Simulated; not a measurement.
**Li on Rh(111): change of the work function**

Aim: the work function of Rh(111) at several coverages of Li (fcc site), and the dipole that each adsorbate carries.

Program: an electronic-structure code. Level of theory: plane-wave DFT, PBE, built-in PAW. Results are calculated unless marked as measured.

### 1. The structure

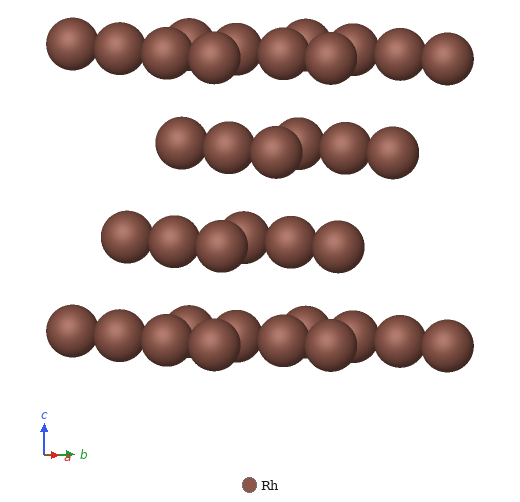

The cell as given, from the side, with the c axis up (rhodium brown). 3×2×1 cells are drawn. Some periodic images of atoms are drawn too.

The cell holds 4 atoms: 4 Rh. Its edges and angles: a = 2.687 Å, b = 2.687 Å, c = 24.582 Å, α = 90.0°, β = 90.0°, γ = 60.0°. Vacuum lies along c.

### 2. The clean slab

The bare slab comes first, as the zero from which every change is counted. The two lowest layers are held at bulk places and the upper ones relax. The dipole correction removes the false field that a one-sided slab makes across the periodic vacuum, so each face gets a flat vacuum level of its own.

Input file input.yaml:

```yaml
crystal:
  lattice:
    - [2.6870057685, 0.0, 0.0]
    - [1.3435028843, 2.3270152556, 0.0]
    - [0.0, 0.0, 24.5817930688]
  atoms:
    - { symbol: Rh, position: [0.0, 0.0, 0.3661246344] }
    - { symbol: Rh, position: [0.3333333333, 0.3333333333, 0.4553748781] }
    - { symbol: Rh, position: [0.6666666667, 0.6666666667, 0.5446251219] }
    - { symbol: Rh, position: [0.0, 0.0, 0.6338753656] }
kpoints:
  mp_grid: { grid: [12, 12, 1] }
hamiltonian:
  xc: pbe
scf:
  occupations: { method: fermi_dirac, width: 0.1 }
  convergence: { dr2_threshold: 1.0e-08 }
efield:
  axis: 3
  dipole_correction: true
  ramp_position: 0.97
  ramp_width: 0.06
relax:
  f_tol: 0.02
  max_steps: 60
  constraints: [{ sites: [0, 1] }]
output:
  write_potential: true
  write_density: true
  volumetric_format: npy
```

Command:

```sh
> dft run input.yaml --threads 4 --pin off --max-ram 16384MiB --backend cpu --events-out ev --progress --plain --runs-dir out
```

Numbers of over 12 decimals in the logs are rounded to 6 here.

The program printed:

```text
Engine: dft, aarch64-unknown-linux-gnu
Pseudopotentials: kind: paw
Pseudopotential: Rh, paw, valence charge 17, recommended cutoff 420 eV (normal), Rh.paw
Functional definition: PBE
  parameter kappa = 0.804
  parameter beta = 0.066725
  exchange = pbe_x(kappa = kappa, mu = beta*pi^2/3)
  correlation = pbe_c(beta = beta)
Crystal: 4 atoms, lattice volume = 153.703 Å³
Basis set: ecut = 420 eV, 3065 PW (Γ), exchange–correlation on 36×36×360 points (8 copies of the dense FFT grid, shifted against one another)
Bands: 41, of which v1, the nominal top of the filled ones, is band 34 counted from 1 (33 counted from 0)
Symmetry: 6 space group operations
k-points: 19 of 144 (time reversal used)
Non-local potential: Rh, projectors of the file, l = 0: 3, l = 1: 2, l = 2: 2, l = 3: 1
PAW form: soft (Blöchl's): semilocal exchange-correlation on the pseudo side does not see the compensation charge
PAW one-centre angular grid: Rh, 590 points (default); XC on 64 Gauss nodes
Initial density: superposition of atomic densities (neutral atoms: chi_scale 0, normalization atom), corrected by the library's trained network
Initial wavefunctions: pseudopotential atomic-orbital guess
Functional: x = pbe(κ = 0.804, μ = 0.219515), c = pbe(β = 0.066725)
SCF iter   1: F=—  HF=-25610.048058 eV  |F-HF|=—  |Δ(HF+E_count)|=         —  Δρ=3.00e-3  dr2=7.23e-3  ethr=1.77e-3  p=-0.000 e·Å  D=-1.92e-14 V/Å  ΔV_dip=0.00 eV  dr2_dipole=1.99e-7  V_vac-E_F(+/−)=4.98/4.98 eV  ⟨swp⟩=8.3  Hψ=3723  notcnv=0  defer=3
efield: sawtooth ramp at fractional position 0.9700 (set: `efield.ramp_position`, or a place that a band, a saddle search or an elastic batch's reference lends), width 0.0600; the density the first Hamiltonian is built on has a dipole p = -0.000 e·Å; the dipole correction subtracts the counter field D = -1.92e-14 V/Å, which shifts the + side's vacuum level by +0.00 eV against the − side's; the planar-averaged density in the ramp window peaks in size at 3.7e-6 e/Å³
preconditioner: auto → LDOS  [metal: Δε(μ)=0.005 eV  Ē_g=5.586 eV  σ=0.100 eV  W_gap=0.01  n_scr=18 (ndim 8)  ℏωp=18.0 eV  f_vac=0.588  D(μ)=6.30/eV (n_scr^D=38)  β→1.0]
SCF iter   2: F=—  HF=-25610.050255 eV  |F-HF|=—  |Δ(HF+E_count)|=   2.20e-3  Δρ=1.42e-3  dr2=2.83e-3  ethr=1.06e-5  p=0.000 e·Å  D=2.16e-5 V/Å  ΔV_dip=-0.00 eV  dr2_dipole=2.84e-7  V_vac-E_F(+/−)=5.18/5.18 eV  ⟨swp⟩=3.2  Hψ=1977  notcnv=0  defer=5
SCF iter   3: F=—  HF=-25610.049790 eV  |F-HF|=—  |Δ(HF+E_count)|=   4.66e-4  Δρ=6.39e-4  dr2=1.01e-3  ethr=4.16e-6  p=0.000 e·Å  D=7.89e-6 V/Å  ΔV_dip=-0.00 eV  dr2_dipole=2.56e-8  V_vac-E_F(+/−)=5.16/5.16 eV  ⟨swp⟩=3.1  Hψ=1662  notcnv=0  defer=5
SCF iter   4: F=—  HF=-25610.049607 eV  |F-HF|=—  |Δ(HF+E_count)|=   1.82e-4  Δρ=2.42e-4  dr2=8.22e-5  ethr=1.49e-6  p=0.000 e·Å  D=4.71e-6 V/Å  ΔV_dip=-0.00 eV  dr2_dipole=6.13e-10  V_vac-E_F(+/−)=5.17/5.17 eV  ⟨swp⟩=2.0  Hψ=1119  notcnv=0  defer=5
SCF iter   5: F=—  HF=-25610.049591 eV  |F-HF|=—  |Δ(HF+E_count)|=   1.68e-5  Δρ=6.97e-5  dr2=8.06e-6  ethr=1.21e-7  p=0.000 e·Å  D=3.22e-6 V/Å  ΔV_dip=-0.00 eV  dr2_dipole=2.45e-10  V_vac-E_F(+/−)=5.17/5.17 eV  ⟨swp⟩=2.5  Hψ=1423  notcnv=0  defer=5
SCF iter   6: F=—  HF=-25610.049590 eV  |F-HF|=—  |Δ(HF+E_count)|=   6.64e-7  Δρ=1.34e-5  dr2=5.18e-7  ethr=1.18e-8  p=0.000 e·Å  D=1.21e-6 V/Å  ΔV_dip=-0.00 eV  dr2_dipole=9.29e-12  V_vac-E_F(+/−)=5.17/5.17 eV  ⟨swp⟩=2.1  Hψ=1270  notcnv=0  defer=5
SCF iter   7: F=—  HF=-25610.049590 eV  |F-HF|=—  |Δ(HF+E_count)|=   2.79e-7  Δρ=5.14e-6  dr2=1.23e-7  ethr=7.62e-10  p=0.000 e·Å  D=5.79e-7 V/Å  ΔV_dip=-0.00 eV  dr2_dipole=1.73e-12  V_vac-E_F(+/−)=5.17/5.17 eV  ⟨swp⟩=3.3  Hψ=1732  notcnv=0  defer=5
SCF iter   8: F=—  HF=-25610.049590 eV  |F-HF|=—  |Δ(HF+E_count)|=   5.12e-8  Δρ=1.84e-6  dr2=1.43e-8  ethr=1.82e-10  p=0.000 e·Å  D=2.16e-7 V/Å  ΔV_dip=-0.00 eV  dr2_dipole=2.19e-13  V_vac-E_F(+/−)=5.17/5.17 eV  ⟨swp⟩=2.2  Hψ=975  notcnv=0  defer=5
SCF iter   9: F=-25610.049590 eV  HF=-25610.049590 eV  |F-HF|=2.91e-9  |Δ(HF+E_count)|=   5.47e-9  Δρ=5.56e-7  dr2=7.73e-10  ethr=1.47e-11  p=0.000 e·Å  D=8.59e-8 V/Å  ΔV_dip=-0.00 eV  dr2_dipole=7.15e-13  V_vac-E_F(+/−)=5.17/5.17 eV  ⟨swp⟩=9.8  Hψ=5462  notcnv=0
SCF 1 converged in 9 iterations: F = -25610.049590 eV  dr2 = 7.73e-10
  greatest PAW one-centre occupation: 1.000 electrons in one spin orbital (limit 2), on the Rh atom at site 2 (counted from 0), in its partial waves of l = 0
relax step   1: F+E_penalty+E_count = -25610.04959025 eV  Δ(F+E_penalty+E_count) = +0.000e0 eV  max|allowed force component| = 3.499e-2 eV/Å  Δτ_max = 0.0000 Å  (9 SCF iters, accepted)
Initial density: handed on by an earlier stage of this run
Initial wavefunctions: those handed on with the density
iter 1 solved again at ethr=2.02e-5 eV; its pass at ethr=3.10e-3 eV (dr2=1.37e-2 eV) is discarded
SCF iter   1: F=—  HF=-25610.049956 eV  |F-HF|=—  |Δ(HF+E_count)|=         —  Δρ=1.41e-3  dr2=1.32e-2  ethr=2.02e-5  p=-0.000 e·Å  D=-1.72e-8 V/Å  ΔV_dip=0.00 eV  dr2_dipole=4.55e-3  V_vac-E_F(+/−)=5.17/5.17 eV  ⟨swp⟩=1.3  Hψ=2099  notcnv=0  defer=5
efield: sawtooth ramp at fractional position 0.9700 (set: `efield.ramp_position`, or a place that a band, a saddle search or an elastic batch's reference lends), width 0.0600; the density the first Hamiltonian is built on has a dipole p = -0.000 e·Å; the dipole correction subtracts the counter field D = -1.72e-8 V/Å, which shifts the + side's vacuum level by +0.00 eV against the − side's; the planar-averaged density in the ramp window peaks in size at 1.1e-6 e/Å³
preconditioner: auto → LDOS  [metal: Δε(μ)=0.011 eV  Ē_g=5.583 eV  σ=0.100 eV  W_gap=0.03  n_scr=18 (ndim 8)  ℏωp=18.0 eV  f_vac=0.589  D(μ)=6.28/eV (n_scr^D=38)  β→1.0]
SCF iter   2: F=—  HF=-25610.049812 eV  |F-HF|=—  |Δ(HF+E_count)|=   1.45e-4  Δρ=5.73e-4  dr2=4.48e-4  ethr=1.95e-5  p=-0.000 e·Å  D=-7.30e-5 V/Å  ΔV_dip=0.00 eV  dr2_dipole=6.02e-5  V_vac-E_F(+/−)=5.17/5.17 eV  ⟨swp⟩=1.3  Hψ=785  notcnv=0  defer=5
SCF iter   3: F=—  HF=-25610.049720 eV  |F-HF|=—  |Δ(HF+E_count)|=   9.20e-5  Δρ=3.44e-4  dr2=2.78e-4  ethr=6.58e-7  p=0.000 e·Å  D=3.36e-4 V/Å  ΔV_dip=-0.01 eV  dr2_dipole=5.68e-5  V_vac-E_F(+/−)=5.16/5.17 eV  ⟨swp⟩=3.8  Hψ=1937  notcnv=0  defer=5
SCF iter   4: F=—  HF=-25610.049680 eV  |F-HF|=—  |Δ(HF+E_count)|=   4.00e-5  Δρ=4.06e-5  dr2=4.97e-6  ethr=4.09e-7  p=0.000 e·Å  D=1.14e-4 V/Å  ΔV_dip=-0.00 eV  dr2_dipole=1.06e-8  V_vac-E_F(+/−)=5.17/5.17 eV  ⟨swp⟩=2.0  Hψ=1120  notcnv=0  defer=5
SCF iter   5: F=—  HF=-25610.049673 eV  |F-HF|=—  |Δ(HF+E_count)|=   6.23e-6  Δρ=1.60e-5  dr2=7.23e-7  ethr=7.30e-9  p=0.000 e·Å  D=1.16e-4 V/Å  ΔV_dip=-0.00 eV  dr2_dipole=1.40e-8  V_vac-E_F(+/−)=5.17/5.17 eV  ⟨swp⟩=3.6  Hψ=1778  notcnv=0  defer=5
SCF iter   6: F=—  HF=-25610.049674 eV  |F-HF|=—  |Δ(HF+E_count)|=   4.90e-7  Δρ=5.88e-6  dr2=1.11e-7  ethr=1.06e-9  p=0.000 e·Å  D=1.19e-4 V/Å  ΔV_dip=-0.00 eV  dr2_dipole=8.70e-9  V_vac-E_F(+/−)=5.17/5.17 eV  ⟨swp⟩=2.1  Hψ=1053  notcnv=0  defer=5
SCF iter   7: F=-25610.049674 eV  HF=-25610.049674 eV  |F-HF|=3.74e-8  |Δ(HF+E_count)|=   1.26e-7  Δρ=1.67e-6  dr2=5.94e-9  ethr=1.47e-11  p=0.000 e·Å  D=1.18e-4 V/Å  ΔV_dip=-0.00 eV  dr2_dipole=2.05e-11  V_vac-E_F(+/−)=5.17/5.17 eV  ⟨swp⟩=8.8  Hψ=6148  notcnv=0
SCF 2 converged in 7 iterations: F = -25610.049674 eV  dr2 = 5.94e-9
relax step   2: F+E_penalty+E_count = -25610.04967410 eV  Δ(F+E_penalty+E_count) = -8.384e-5 eV  max|allowed force component| = 2.244e-2 eV/Å  Δτ_max = 0.0127 Å  (7 SCF iters, accepted)
SCF iter   1: F=—  HF=-25610.049763 eV  |F-HF|=—  |Δ(HF+E_count)|=         —  Δρ=5.17e-4  dr2=1.81e-3  ethr=2.64e-5  p=0.000 e·Å  D=1.18e-4 V/Å  ΔV_dip=-0.00 eV  dr2_dipole=6.21e-4  V_vac-E_F(+/−)=5.17/5.17 eV  ⟨swp⟩=2.1  Hψ=1238  notcnv=0  defer=5
efield: sawtooth ramp at fractional position 0.9700 (set: `efield.ramp_position`, or a place that a band, a saddle search or an elastic batch's reference lends), width 0.0600; the density the first Hamiltonian is built on has a dipole p = 0.000 e·Å; the dipole correction subtracts the counter field D = 1.18e-4 V/Å, which shifts the + side's vacuum level by -0.00 eV against the − side's; the planar-averaged density in the ramp window peaks in size at 9.0e-7 e/Å³
preconditioner: auto → LDOS  [metal: Δε(μ)=0.011 eV  Ē_g=5.578 eV  σ=0.100 eV  W_gap=0.03  n_scr=18 (ndim 8)  ℏωp=18.0 eV  f_vac=0.589  D(μ)=6.28/eV (n_scr^D=38)  β→1.0]
SCF iter   2: F=—  HF=-25610.049743 eV  |F-HF|=—  |Δ(HF+E_count)|=   2.08e-5  Δρ=1.96e-4  dr2=5.12e-5  ethr=2.66e-6  p=0.000 e·Å  D=1.57e-4 V/Å  ΔV_dip=-0.00 eV  dr2_dipole=7.88e-6  V_vac-E_F(+/−)=5.17/5.17 eV  ⟨swp⟩=1.2  Hψ=936  notcnv=0  defer=5
SCF iter   3: F=—  HF=-25610.049729 eV  |F-HF|=—  |Δ(HF+E_count)|=   1.37e-5  Δρ=1.13e-4  dr2=3.33e-5  ethr=7.53e-8  p=0.000 e·Å  D=2.72e-6 V/Å  ΔV_dip=-0.00 eV  dr2_dipole=7.51e-6  V_vac-E_F(+/−)=5.17/5.17 eV  ⟨swp⟩=3.4  Hψ=1737  notcnv=0  defer=5
SCF iter   4: F=—  HF=-25610.049724 eV  |F-HF|=—  |Δ(HF+E_count)|=   4.52e-6  Δρ=1.39e-5  dr2=6.45e-7  ethr=4.89e-8  p=0.000 e·Å  D=7.60e-5 V/Å  ΔV_dip=-0.00 eV  dr2_dipole=1.24e-8  V_vac-E_F(+/−)=5.17/5.17 eV  ⟨swp⟩=2.0  Hψ=1111  notcnv=0  defer=5
SCF iter   5: F=—  HF=-25610.049722 eV  |F-HF|=—  |Δ(HF+E_count)|=   2.95e-6  Δρ=5.64e-6  dr2=9.33e-8  ethr=9.48e-10  p=0.000 e·Å  D=7.48e-5 V/Å  ΔV_dip=-0.00 eV  dr2_dipole=3.73e-9  V_vac-E_F(+/−)=5.17/5.17 eV  ⟨swp⟩=3.6  Hψ=1645  notcnv=0  defer=5
SCF iter   6: F=—  HF=-25610.049722 eV  |F-HF|=—  |Δ(HF+E_count)|=   1.30e-7  Δρ=1.95e-6  dr2=1.17e-8  ethr=1.37e-10  p=0.000 e·Å  D=7.30e-5 V/Å  ΔV_dip=-0.00 eV  dr2_dipole=7.61e-10  V_vac-E_F(+/−)=5.17/5.17 eV  ⟨swp⟩=2.2  Hψ=1093  notcnv=0  defer=5
SCF iter   7: F=-25610.049722 eV  HF=-25610.049722 eV  |F-HF|=9.63e-9  |Δ(HF+E_count)|=   1.96e-8  Δρ=6.17e-7  dr2=1.05e-9  ethr=1.47e-11  p=0.000 e·Å  D=7.30e-5 V/Å  ΔV_dip=-0.00 eV  dr2_dipole=6.42e-13  V_vac-E_F(+/−)=5.17/5.17 eV  ⟨swp⟩=9.8  Hψ=5444  notcnv=0
SCF 3 converged in 7 iterations: F = -25610.049722 eV  dr2 = 1.05e-9
relax step   3: F+E_penalty+E_count = -25610.04972167 eV  Δ(F+E_penalty+E_count) = -4.757e-5 eV  max|allowed force component| = 3.975e-4 eV/Å  Δτ_max = 0.0047 Å  (7 SCF iters, accepted)
NSCF: frozen V_eff on 19 k-points
the band table was solved once a step of the walk had ended and its energy, with any forces and stress, was formed, with the checks that follow a solve (3909 applications of the Hamiltonian). They found nothing against the state; the energy, forces and stress were not computed again (output.eigenvalues in the input reference)
WARN: The output density's exchange-correlation potential varies sharply where the density is thin. Do not read a vacuum level from v_tot or v_xc, or from such a field of the output density. On a cell that repeats whose density bears no net charge and no dipole along the vacuum's axis use v_es (v_loc + v_h of the components); under efield.dipole_correction with no amplitude use v_es + v_field, which holds any externa [...]
SCF converged after 7 iterations
Free energy (F): -25610.049722 eV
Harris-Foulkes:  -25610.049722 eV  (|F-HF|=9.63e-9)
Internal energy: -25609.837670 eV  (E = F + TS)
E sigma→0 (E₀):  -25609.943696 eV
Entropy (-TS):   -0.212052 eV (-53.013 meV/atom)
Fermi energy:    4.706112 eV
Dipole field:    D = 0.000072 V/Å  (p = 0.000061 e·Å, saw-weighted, corrected)
Work function:   Φ+ = 5.1674 eV   Φ− = 5.1692 eV
Levels:          The Fermi level and band energies are counted from a zero that moves with the ramp; work functions are not
--- Per-component energies (eV) ---
  E_band       = -1526.571688
  E_kinetic    = 2290.090185
  E_local      = -122491.003598  (includes V_loc(G=0)·N_el)
  E_nonlocal   = 1421.302643
  E_hartree    = 59724.727791
  E_xc         = -884.908045
  E_vxc        = -1110.509521  (∫ρ·V_xc dr)
  E_paw        = -14348.611587  (= ΣΔE_a)
  E_vpaw       = -1085.912723  (= ΣTr[D̂ρ^β])
  E_aug_tail   = 0.003404  (compensation charges beyond the density's cutoff)
  E_efield     = 0.000000  (sawtooth field / dipole correction)
  E_vefield    = 0.000014  (∫n·V_field dr)
  E_ewald      = 48678.561538
  E_smearing   = -0.212052  (= −TS)
  E_closure    = -0.000000  (closes the sum)
  Σ components = -25610.049722   (vs F -25610.049722, Δ=0.00e0)
--- Forces (eV/Å), atoms counted from 1 ---
  atom   1  Rh    -0.00000000     0.00000000     0.03097946
  atom   2  Rh    -0.00000000    -0.00000000    -0.03084720
  atom   3  Rh    -0.00000000     0.00000000    -0.00039750
  atom   4  Rh     0.00000000    -0.00000000     0.00027289
  max |Σ_I F_I| component: 7.64e-6 eV/Å
--- Band table (eV; the first three rows and the last of 19) ---
  k-point 0: bands = [... 30 lower, 2.7526, 3.6994, 3.6994, 3.9980, 3.9980, 4.7099, 4.7099, 4.8205, ... 3 higher]
  k-point 1: bands = [... 30 lower, 2.5536, 3.5756, 3.5774, 3.8488, 4.0260, 4.1381, 4.5315, 4.7073, ... 3 higher]
  k-point 2: bands = [... 30 lower, 2.9651, 3.0842, 3.3252, 3.5013, 3.8110, 4.0323, 4.6964, 5.0882, ... 3 higher]
  k-point 18: bands = [... 30 lower, 3.6443, 3.6486, 4.5244, 4.8653, 4.9521, 4.9529, 11.6585, 11.8523, ... 3 higher]
--- Relaxed structure (3 steps of the walk, 3 accepted, 0 SCFs on fresh bases) ---
  F+E_penalty+E_count = -25610.04972167 eV   max|allowed force component| = 3.975e-4 eV/Å
  atoms:
    - { symbol: Rh, position: [0.0, 0.0, 0.3661246344] }
    - { symbol: Rh, position: [0.333333, 0.333333, 0.455375] }
    - { symbol: Rh, position: [0.666667, 0.666667, 0.544472] }
    - { symbol: Rh, position: [0, 0, 0.633551] }
```

Elapsed: 9.8 s, on 4 threads of Arm Neoverse V1, shared host; peak memory 0.47 GiB.

The steps of the relaxation:

| step | energy less that of the first step (eV) | largest force component (eV/Å) |
| --- | --- | --- |
| 1 | 0.0000 | 0.0350 |
| 2 | -0.0001 | 0.0224 |
| 3 | -0.0001 | 0.0004 |

Forces are held to the 6 operations that the run works with; a distortion that breaks them can't arise in this run.

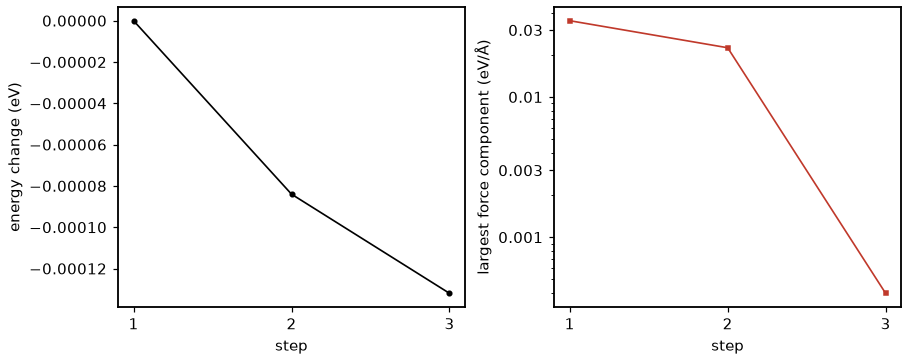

Energy and largest force along the relaxation.

Final coordinates:

```cif
data_structure
_symmetry_space_group_name_H-M 'P 1'
_symmetry_Int_Tables_number 1
_cell_length_a 2.6870
_cell_length_b 2.6870
_cell_length_c 24.5818
_cell_angle_alpha 90.000
_cell_angle_beta 90.000
_cell_angle_gamma 60.000
_cell_volume 153.70
loop_
_atom_site_label
_atom_site_type_symbol
_atom_site_fract_x
_atom_site_fract_y
_atom_site_fract_z
_atom_site_occupancy
Rh1 Rh 0.00000 0.00000 0.36612 1
Rh2 Rh 0.33333 0.33333 0.45537 1
Rh3 Rh 0.66667 0.66667 0.54447 1
Rh4 Rh 0.00000 0.00000 0.63355 1
```

Numbers from this step:

* energy at zero smearing: -25609.9437 eV
* work function, upper face: 5.167 eV
* dipole along the normal: 6.10e-5 e·Å

Running mean over 2.194 Å of the planar mean; the ramp of the sawtooth is left out. Table of electron's electrostatic potential energy less the Fermi level by z:

| z (Å) | electron's electrostatic potential energy less the Fermi level (eV) |
| --- | --- |
| 4 | 5.17 |
| 6 | 5.10 |
| 8 | -5.57 |
| 10 | -13.1 |
| 12 | -13.3 |
| 14 | -13.2 |
| 16 | -11.5 |
| 18 | 4.85 |
| 20 | 5.17 |

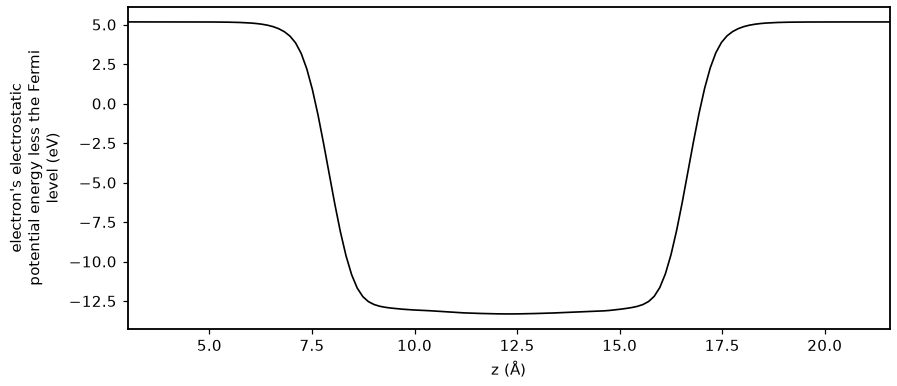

Electron's electrostatic potential energy less the Fermi level, plotted against z.

The relaxation took 3 steps and lowered the energy by 1.3e-4 eV; the largest force on the free atoms ends at 4.0e-4 eV/Å.

The work function of the upper face is 5.17 eV.

(Part 1 of 4 ends here.)

[Logs are printed without paths, hosts, clocks, repeated set-up lines and the standing remarks that a program may print on its own settings, such as how far it seeks lower states.]

[Hosts, paths, dates, database ids (printed as entryN), source tags and the programs' standing remarks are cut or masked in the printed files.]

[Maps of the electrostatic potential energy from the program leave out the sawtooth potential of an applied field or a dipole correction, so their vacuum need not be flat; planar profiles and work functions include it.]
